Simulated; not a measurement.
**KNiF3 (cubic perovskite) (Pm-3m): Hubbard U and Hund's J by constrained RPA**

Aim: U, U′ and J for the Ni d shell of KNiF3 (cubic perovskite) (Pm-3m).

Method: non-magnetic LDA, then constrained RPA, plane waves, PAW.

### 1. The structure

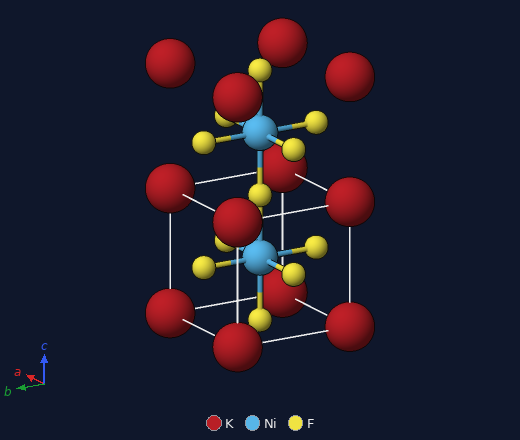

The starting structure, seen from a free direction (potassium red, nickel blue, fluorine yellow). 1×1×2 cells are drawn. Some periodic images of atoms are drawn too.

The structure was relaxed with LDA. The structure type comes from a generator and need not be one that this composition takes. The structure was generated from a model, not taken from a measurement. The runs that relaxed it are not among those shown. The program's search for lower electronic states was switched off, so nothing shows that the state found is the lowest. The default PAW set here is soft_2. Its files were made with PBE.

### 2. LDA bands and orbital weights

This step: DFT, LDA, plane waves, PAW.

The input, input.yaml:

```yaml
crystal:
  lattice:
    - [0.0, -3.87496653, 0.0]
    - [0.0, 0.0, 3.87496653]
    - [-3.87496653, 0.0, 0.0]
  atoms:
    - { symbol: K, position: [0.0, 0.0, 0.0] }
    - { symbol: Ni, position: [0.5, 0.5, 0.5] }
    - { symbol: F, position: [0.5, 0.5, 0.0] }
    - { symbol: F, position: [0.5, 0.0, 0.5] }
    - { symbol: F, position: [0.0, 0.5, 0.5] }
kpoints:
  mp_grid: { grid: [6, 6, 6] }
  band_path:
    path:
      - [[0.0, 0.0, 0.0], [0.0, 0.5, 0.0], [0.5, 0.5, 0.0], [0.0, 0.0, 0.0], [0.5, 0.5, 0.5], [0.0, 0.5, 0.0]]
      - [[0.5, 0.5, 0.5], [0.5, 0.5, 0.0]]
    npoints: 10
hamiltonian:
  xc: lda
scf:
  occupations: { method: gaussian, width: 0.08 }
  n_extra_bands: 19
  max_iter: 150
  lower_state_search: "off"
output:
  eigenvalues: true
  forces: true
  stress: true
  fatbands: true
  write_density: true
  write_potential: true
  elf: true
  volumetric_format: npy
```

Command:

```
$ dft run input.yaml --threads 4 --pin off --max-ram 9216MiB --backend cpu --events-out ev --progress --plain --runs-dir out
```

Numbers of over 12 decimals in the logs are rounded to 6 here.

The program printed:

```text
scf.n_extra_bands = 19 over 24 filled bands (N_el = 48.0): the run solves 43 bands
Engine: dft, x86_64-unknown-linux-gnu
Pseudopotentials: kind: paw
Pseudopotential: K, paw, valence charge 9, recommended cutoff 420 eV (normal), K.paw
Pseudopotential: Ni, paw, valence charge 18, recommended cutoff 420 eV (normal), Ni.paw
Pseudopotential: F, paw, valence charge 7, recommended cutoff 420 eV (normal), F.paw
Functional definition: SPW92
  exchange = slater_x
  correlation = pw_c
Crystal: 5 atoms, lattice volume = 58.184 Å³
Basis set: ecut = 420 eV, 1141 PW (Γ)
Bands: 43, of which v1, the nominal top of the filled ones, is band 24 counted from 1 (23 counted from 0)
Symmetry: 48 space group operations
Space group: Pm-3m (ITA 221), of the structure as read, at distance tolerance 3.9e-5 Å
k-points: 20 of 216
Non-local potential: K, projectors of the file, l = 0: 3, l = 1: 2, l = 2: 2
Non-local potential: Ni, projectors of the file, l = 0: 3, l = 1: 2, l = 2: 3, l = 3: 1
Non-local potential: F, projectors of the file, l = 0: 2, l = 1: 2, l = 2: 1
PAW form: soft (Blöchl's): semilocal exchange-correlation on the pseudo side does not see the compensation charge
PAW frozen core: K, regenerated for the run's functional, and the local potential with it (the file was generated under x = pbe(κ = 0.804, μ = 0.219515), c = pbe(β = 0.066725))
PAW frozen core: Ni, regenerated for the run's functional, and the local potential with it (the file was generated under x = pbe(κ = 0.804, μ = 0.219515), c = pbe(β = 0.066725))
PAW frozen core: F, regenerated for the run's functional, and the local potential with it (the file was generated under x = pbe(κ = 0.804, μ = 0.219515), c = pbe(β = 0.066725))
PAW one-centre angular grid: K, 110 points (default); XC on 64 Gauss nodes
PAW one-centre angular grid: Ni, 590 points (default); XC on 64 Gauss nodes
PAW one-centre angular grid: F, 110 points (default); XC on 64 Gauss nodes
Initial density: superposition of atomic densities (neutral atoms: chi_scale 0, normalization atom), corrected by the library's trained network
Initial wavefunctions: pseudopotential atomic-orbital guess
Functional: x = slater, c = lda
SCF iter   1: F=—  HF=-9653.242667 eV  |F-HF|=—  |Δ(HF+E_count)|=         —  Δρ=2.36e-2  dr2=1.95e-1  ethr=1.77e-3  ⟨swp⟩=5.5  Hψ=3778  notcnv=0  defer=155
preconditioner: auto → LDOS  [insulator: Δε(μ)=0.138 eV  Ē_g=22.511 eV  σ=0.080 eV  W_gap=0.63  n_scr=18 (ndim 8)  ℏωp=30.8 eV  f_vac=0.045  D(μ)=1.60/eV (n_scr^D=6)  ε∞_Penn≈2.9  β→1.0]
SCF iter   2: F=—  HF=-9653.311552 eV  |F-HF|=—  |Δ(HF+E_count)|=   6.89e-2  Δρ=3.51e-2  dr2=3.65e-1  ethr=4.07e-4  ⟨swp⟩=2.4  Hψ=1648  notcnv=0  defer=240
SCF iter   3: F=—  HF=-9653.185536 eV  |F-HF|=—  |Δ(HF+E_count)|=   1.26e-1  Δρ=9.02e-3  dr2=2.30e-2  ethr=4.07e-4  ⟨swp⟩=2.0  Hψ=1109  notcnv=0  defer=240
SCF iter   4: F=—  HF=-9653.177149 eV  |F-HF|=—  |Δ(HF+E_count)|=   8.39e-3  Δρ=2.63e-4  dr2=2.97e-5  ethr=4.79e-5  ⟨swp⟩=2.0  Hψ=1122  notcnv=0  defer=240
SCF iter   5: F=—  HF=-9653.177156 eV  |F-HF|=—  |Δ(HF+E_count)|=   6.96e-6  Δρ=1.30e-4  dr2=5.58e-6  ethr=6.18e-8  ⟨swp⟩=2.0  Hψ=1257  notcnv=0  defer=240
SCF iter   6: F=—  HF=-9653.177155 eV  |F-HF|=—  |Δ(HF+E_count)|=   1.13e-6  Δρ=2.58e-5  dr2=3.18e-7  ethr=1.16e-8  ⟨swp⟩=2.1  Hψ=735  notcnv=0  defer=240
SCF iter   7: F=-9653.177155 eV  HF=-9653.177155 eV  |F-HF|=7.67e-8  |Δ(HF+E_count)|=   9.42e-8  Δρ=1.35e-5  dr2=8.25e-8  ethr=2.08e-10  ⟨swp⟩=14.2  Hψ=6412  notcnv=0
SCF 1 converged in 7 iterations: F = -9653.177155 eV  dr2 = 8.25e-8
  greatest PAW one-centre occupation: 1.002 electrons in one spin orbital (limit 2), on the Ni atom at site 1 (counted from 0), in its partial waves of l = 1
NSCF: frozen V_eff on 62 k-points
SCF converged after 7 iterations
Free energy (F): -9653.177155 eV
Harris-Foulkes:  -9653.177155 eV  (|F-HF|=7.67e-8)
Internal energy: -9653.172080 eV  (E = F + TS)
E sigma→0 (E₀):  -9653.174618 eV
Entropy (-TS):   -0.005075 eV (-1.015 meV/atom)
Fermi energy:    8.098914 eV
--- Per-component energies (eV) ---
  E_band       = -574.384804
  E_kinetic    = 1150.935038
  E_local      = -6958.817298  (includes V_loc(G=0)·N_el)
  E_nonlocal   = 890.910019
  E_hartree    = 2840.535032
  E_xc         = -450.470828
  E_vxc        = -574.523839  (∫ρ·V_xc dr)
  E_paw        = -2872.411634  (= ΣΔE_a)
  E_vpaw       = -763.984787  (= ΣTr[D̂ρ^β])
  E_aug_tail   = 0.006208  (compensation charges beyond the density's cutoff)
  E_ewald      = -4254.889992
  E_core_change = 1.031376  (= ΣΔE_core)
  E_smearing   = -0.005075  (= −TS)
  E_closure    = -0.000000  (closes the sum)
  Σ components = -9653.177155   (vs F -9653.177155, Δ=0.00e0)
--- Forces (eV/Å), atoms counted from 1 ---
  atom   1  K      0.00000000     0.00000000    -0.00000000
  atom   2  Ni    -0.00000000     0.00000000    -0.00000000
  atom   3  F     -0.00000000     0.00000000     0.00000000
  atom   4  F     -0.00000000     0.00000000     0.00000000
  atom   5  F     -0.00000000     0.00000000     0.00000000
  max |Σ_I F_I| component: 1.19e-28 eV/Å
--- Stress (GPa, compression-positive) ---
       -0.001626       0.000000       0.000000
        0.000000      -0.001626       0.000000
       -0.000000       0.000000      -0.001626
  P = ⅓ Tr σ = -0.0016 GPa (-0.016 kbar)
--- Band table (eV; the first three rows and the last of 20) ---
  k-point 0: bands = [... 20 lower, 6.6496, 6.6496, 6.6496, 7.1238, 7.1238, 11.6270, 14.4739, 14.4739, ... 15 higher]
  k-point 1: bands = [... 20 lower, 6.6557, 6.8424, 6.8424, 7.1245, 7.4941, 12.1637, 14.7420, 14.8136, ... 15 higher]
  k-point 2: bands = [... 20 lower, 6.6678, 7.1260, 7.1843, 7.1843, 8.0208, 13.4927, 15.3067, 15.3890, ... 15 higher]
  k-point 19: bands = [... 20 lower, 7.6678, 7.6678, 7.6678, 9.4425, 9.4425, 14.9497, 14.9497, 14.9497, ... 15 higher]
```

The job ended after 8.3 s (4 threads of Intel Xeon Platinum 8259CL at 2.50GHz (Skylake/Cascade Lake), shared host; peak memory 0.45 GiB; 17 s of CPU time).

Reading the cycles: dr2 is the Hartree energy of the density residual (eV), the measure of convergence; HF is the Harris–Foulkes estimate of the energy, which meets the free energy F at convergence.

This step gave:

```
pressure : -0.001626 GPa
```

Electronic bands along the path, in eV, zero at the Fermi level:

```csv
point,band 21,band 22,band 23,band 24,band 25,band 26,band 27,band 28
Γ,-1.45,-1.45,-1.45,-0.98,-0.98,3.53,6.38,6.38
X,-1.43,-0.97,-0.76,-0.76,0.12,6.70,6.91,7.51
M,-0.76,-0.76,-0.54,-0.46,1.34,7.40,8.27,9.34
Γ,-1.45,-1.45,-1.45,-0.98,-0.98,3.53,6.38,6.38
R,-0.43,-0.43,-0.43,1.34,1.34,6.85,6.85,6.85
X,-1.43,-0.97,-0.76,-0.76,0.12,6.70,6.91,7.51
jump to R,-0.43,-0.43,-0.43,1.34,1.34,6.85,6.85,6.85
M,-0.76,-0.76,-0.54,-0.46,1.34,7.40,8.27,9.34
```

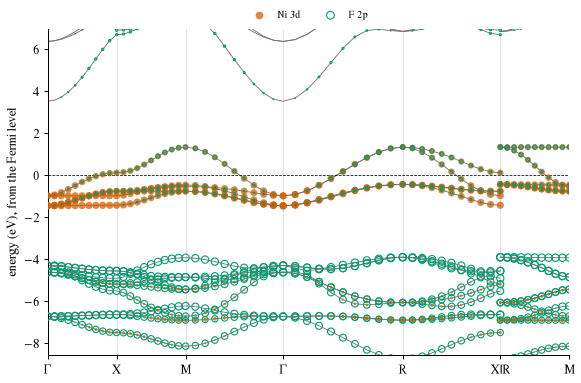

Electronic bands along the path; dots are coloured as in the legend, and their area grows with the weight.

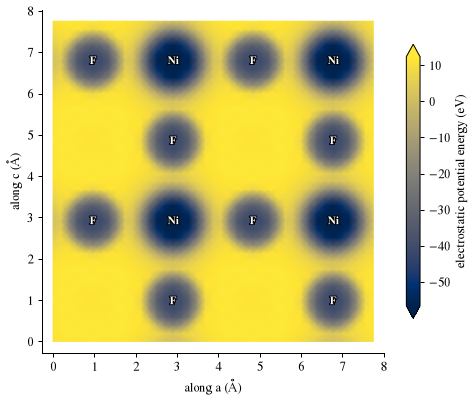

Electrostatic potential energy in the ac plane at fractional y = 0.500, with atoms of Ni and F within 0.2 Å of it. With pseudopotentials it is smooth inside the atoms' cores, unlike the true potential. The map starts off the cell's origin, so that atoms lie inside it.

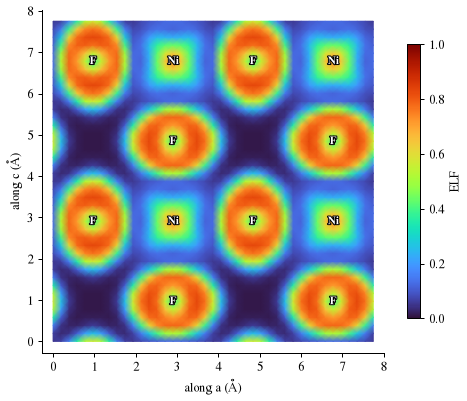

ELF in the ac plane at fractional y = 0.500, with atoms of Ni and F within 0.2 Å of it. It is the smooth field of the valence electrons, not physical close to the nuclei. The map starts off the cell's origin, so that atoms lie inside it.

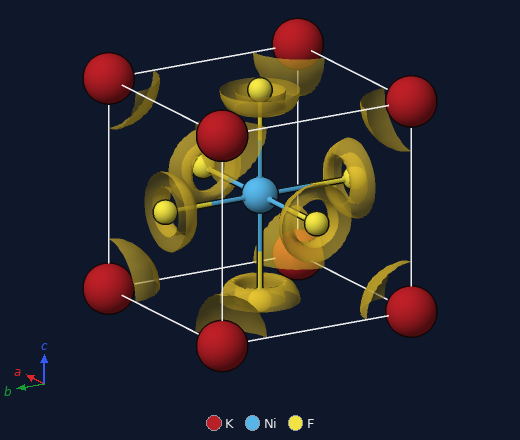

Surface of ELF = 0.8.

### 3. Constrained RPA: Ni d, bands v4 to c1, 4×4×4 mesh, medium accuracy

Constrained RPA screens the interaction with every transition except those inside the target bands, which a later many-body model would treat itself.

This step: constrained RPA on LDA, plane waves, PAW.

input.yaml, the sections that differ from step 2:

```yaml
kpoints:
  mp_grid: { grid: [6, 6, 6] }
output:
  crpa:
    kmesh: [4, 4, 4]
    target_bands: [v4, c1]
    projections: [{ species: Ni, l: d, shell: 3 }]
  local_orbitals:
    kmesh: [8, 8, 8]
    orbitals: [{ species: Ni, l: d, shell: 3 }]
    window: { bands: [v4, c1] }
    seedname: lo
# crystal, hamiltonian, scf: as in step 2
```

The program printed:

```text
[...]
Crystal: 5 atoms, lattice volume = 58.184 Å³
Basis set: ecut = 420 eV, 1141 PW (Γ)
Bands: 43, of which v1, the nominal top of the filled ones, is band 24 counted from 1 (23 counted from 0)
Symmetry: 48 space group operations
[...]
k-points: 20 of 216
[...]
SCF iter   1: F=—  HF=-9653.242669 eV  |F-HF|=—  |Δ(HF+E_count)|=         —  Δρ=2.36e-2  dr2=1.95e-1  ethr=1.77e-3  ⟨swp⟩=5.5  Hψ=3778  notcnv=0  defer=155
[...]
SCF iter   7: F=-9653.177155 eV  HF=-9653.177155 eV  |F-HF|=7.80e-8  |Δ(HF+E_count)|=   9.43e-8  Δρ=1.36e-5  dr2=8.39e-8  ethr=2.08e-10  ⟨swp⟩=9.3  Hψ=4080  notcnv=0
SCF 1 converged in 7 iterations: F = -9653.177155 eV  dr2 = 8.39e-8
[...]
NSCF: frozen V_eff on 38 k-points
[...]
cRPA screening: q 1/64
cRPA screening: q 2/64
cRPA screening: q 8/64 (q-point 3)
cRPA screening: q 11/64 (q-point 6)
cRPA screening: q 23/64 (q-point 7)
cRPA screening: q 35/64 (q-point 11)
cRPA screening: q 38/64 (q-point 22)
cRPA screening: q 46/64 (q-point 23)
cRPA screening: q 58/64 (q-point 27)
cRPA screening: q 64/64 (q-point 43)
SCF converged after 7 iterations
Free energy (F): -9653.177155 eV
[...]
Internal energy: -9653.172080 eV  (E = F + TS)
E sigma→0 (E₀):  -9653.174618 eV
Entropy (-TS):   -0.005075 eV (-1.015 meV/atom)
Fermi energy:    8.098914 eV
[...]
--- Band table (eV; the first three rows and the last of 20) ---
  k-point 0: bands = [... 20 lower, 6.6496, 6.6496, 6.6496, 7.1238, 7.1238, 11.6270, 14.4739, 14.4739, ... 15 higher]
  k-point 1: bands = [... 20 lower, 6.6557, 6.8424, 6.8424, 7.1245, 7.4941, 12.1637, 14.7420, 14.8136, ... 15 higher]
  k-point 2: bands = [... 20 lower, 6.6678, 7.1260, 7.1842, 7.1842, 8.0208, 13.4927, 15.3067, 15.3890, ... 15 higher]
  k-point 19: bands = [... 20 lower, 7.6678, 7.6678, 7.6678, 9.4425, 9.4425, 14.9497, 14.9497, 14.9497, ... 15 higher]
--- cRPA (band scheme, projected local orbitals): target bands 21..25 (1-based), 5 Wannier function(s), 4×4×4 mesh, 50 bands' worth read of 55 solved, ecut_chi 136.0 eV, v(q+G=0) probe_charge, pair densities all_electron ---
  bands read: the sum over 50 bands ends inside a degenerate multiplet in 1 slot, whose members it reads at an even weight; the widest, k=42: bands 49 to 51 (counted from 1) at 2/3 each
  χ-basis size per q: N_G = 203..228
  window electrons = 8.0000, filled by tetrahedron_uncorrected; constrained ε̄⁻¹(q = 0, 0) head = 0.422019; min gauge Gram eig = 0.6774
  Kanamori averages over each shell's own Wannier functions (sites counted from 0, functions from 1):
    Site 1, 3D, 5 of 5 d orbitals (Wannier functions 1, 2, 3, 4, 5; wannier90's mr 1, 2, 3, 4, 5):
      screened: U = 8.2305 eV, U' = 6.9309 eV, J = 0.6487 eV
      screened d-shell averages: U_bar = F0 = 7.1908 eV, J_bar = 0.9086 eV
      screened, to within: U = 2.8e-2 eV, U' = 2.8e-2 eV, J = 1.1e-3 eV
      screened d-shell averages, to within: U_bar = 2.6e-2 eV, J_bar = 1.6e-3 eV
      bare: V = 23.2728 eV, V' = 21.6645 eV, J = 0.7809 eV
      bare d-shell averages: V_bar = F0 = 21.9861 eV, J_bar = 1.1026 eV
  Hermiticity witness max|P − P†| over intra, direct and exchange elements: 2.31e-14 eV (screened), 7.11e-15 eV (bare)
  Reality witness max|Im| over intra, direct and exchange elements: 1.98e-18 eV (screened), 7.99e-19 eV (bare)
```

Elapsed: 83 s, on 4 threads; peak memory 0.62 GiB.

This step gave:

```yaml
u: 8.231 eV
u_prime_inter_orbital: 6.931 eV
j: 0.6487 eV
bare_v: 23.27 eV
bare_j: 0.7809 eV
stated_bound_on_u: 0.02764 eV
u_over_bare_v: 0.3537
electrons_in_the_window: 8.000
head_of_the_constrained_inverse_dielectric_matrix: 0.4220
least_eigenvalue_of_the_projection_s_overlap: 0.6774
target_functions: 5
bands_in_the_sums: 50
r_m_s_miss_of_the_model_bands: 1.05e-4 eV
width_of_the_target_bands: 2.793 eV
weight_of_the_projected_orbitals_in_the_window: 0.8658
```

On the Ni d shell, screening brings the on-site interaction from 23.3 eV down to U = 8.23 eV.

Kanamori averages over each shell's functions. Crpa shells, by row:

```
site  element  shell  orbitals  U (eV)  U' (eV)  J (eV)  bare V (eV)  bare V' (eV)  bare J (eV)  bound on U (eV)
   2       Ni     3D         5    8.23    6.931  0.6487        23.27         21.66       0.7809          0.02764
```

Density-density elements U_iijj, eV. U matrix, by row:

```csv
orbital,Ni2 dz2,Ni2 dxz,Ni2 dyz,Ni2 dx2-y2,Ni2 dxy
Ni2 dz2,7.971,7.152,7.152,6.455,6.626
Ni2 dxz,7.152,8.403,6.999,6.801,6.999
Ni2 dyz,7.152,6.999,8.403,6.801,6.999
Ni2 dx2-y2,6.455,6.801,6.801,7.971,7.327
Ni2 dxy,6.626,6.999,6.999,7.327,8.403
```

Exchange elements U_ijji, eV. J matrix, by row:

```
   orbital  Ni2 dz2  Ni2 dxz  Ni2 dyz  Ni2 dx2-y2  Ni2 dxy
   Ni2 dz2        -    0.512    0.512       0.758    0.778
   Ni2 dxz    0.512        -    0.708       0.689    0.708
   Ni2 dyz    0.512    0.708        -       0.689    0.708
Ni2 dx2-y2    0.758    0.689    0.689           -    0.424
   Ni2 dxy    0.778    0.708    0.708       0.424        -
```

Projected local orbitals of the target window. The electronic bands at the labelled points (eV, zero at the Fermi level; # counts the bands kept):

```csv
point,#1,#2,#3,#4,#5
Γ,-1.45,-1.45,-1.45,-0.98,-0.98
X,-1.43,-0.97,-0.76,-0.76,0.12
M,-0.76,-0.76,-0.54,-0.46,1.34
Γ,-1.45,-1.45,-1.45,-0.98,-0.98
R,-0.43,-0.43,-0.43,1.34,1.34
X,-1.43,-0.97,-0.76,-0.76,0.12
jump to R,-0.43,-0.43,-0.43,1.34,1.34
M,-0.76,-0.76,-0.54,-0.46,1.34
```

The same for Kohn-Sham, solved directly:

| point | #1 | #2 | #3 | #4 | #5 |
| --- | --- | --- | --- | --- | --- |
| Γ | -1.45 | -1.45 | -1.45 | -0.98 | -0.98 |
| X | -1.43 | -0.97 | -0.76 | -0.76 | 0.12 |
| M | -0.76 | -0.76 | -0.54 | -0.46 | 1.34 |
| Γ | -1.45 | -1.45 | -1.45 | -0.98 | -0.98 |
| R | -0.43 | -0.43 | -0.43 | 1.34 | 1.34 |
| X | -1.43 | -0.97 | -0.76 | -0.76 | 0.12 |
| R | -0.43 | -0.43 | -0.43 | 1.34 | 1.34 |
| M | -0.76 | -0.76 | -0.54 | -0.46 | 1.34 |

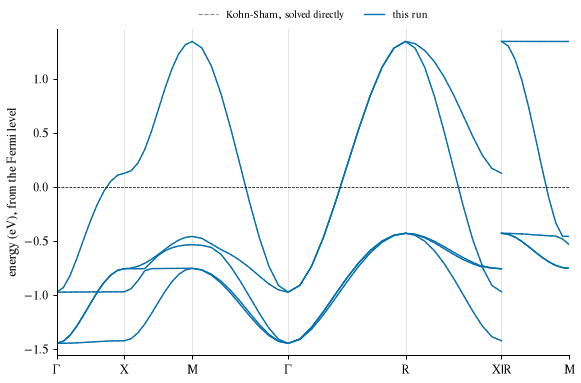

Electronic bands along the path; dashed: Kohn-Sham, solved directly.

Onsite levels, by row:

| orbital | level less Fermi level (eV) |
| --- | --- |
| Ni2 dz2 | 0.1092 |
| Ni2 dxz | -0.8486 |
| Ni2 dyz | -0.8486 |
| Ni2 dx2-y2 | 0.1092 |
| Ni2 dxy | -0.8486 |

Largest distinct elements between sites. Hoppings, by row:

| from | to | cell | distance (Å) | t (eV) |
| --- | --- | --- | --- | --- |
| Ni2 dz2 | Ni2 dz2 | 0 -1 0 | 3.875 | -0.381 |
| Ni2 dx2-y2 | Ni2 dx2-y2 | 0 0 -1 | 3.875 | -0.2862 |
| Ni2 dz2 | Ni2 dx2-y2 | 0 0 1 | 3.875 | 0.1641 |
| Ni2 dyz | Ni2 dyz | -1 0 0 | 3.875 | -0.1192 |
| Ni2 dz2 | Ni2 dz2 | -1 0 0 | 3.875 | -0.0967 |
| Ni2 dx2-y2 | Ni2 dx2-y2 | -1 0 -1 | 5.48 | 0.0369 |
| Ni2 dz2 | Ni2 dz2 | -1 -1 0 | 5.48 | 0.0244 |
| Ni2 dz2 | Ni2 dz2 | 0 2 0 | 7.75 | -0.0243 |
| Ni2 dyz | Ni2 dyz | -1 1 0 | 5.48 | -0.0228 |
| Ni2 dx2-y2 | Ni2 dz2 | 1 1 0 | 5.48 | 0.0216 |
| Ni2 dx2-y2 | Ni2 dx2-y2 | 2 0 0 | 7.75 | -0.0182 |
| Ni2 dz2 | Ni2 dxy | -1 0 1 | 5.48 | 0.0131 |

(Part 1 of 2 ends here.)

[Paths, hosts, dates, memory and timing lines, banners, echoed tables and standing remarks are left out of the program output.]

[Logs are printed without paths, hosts, clocks, repeated set-up lines and the standing remarks that a program may print on its own settings, such as how far it seeks lower states.]

[Runs of the session that timed out or met a known fault of the program may be left out.]

[Hosts, paths, dates, database ids (printed as entryN), source tags and the programs' standing remarks are cut or masked in the printed files.]
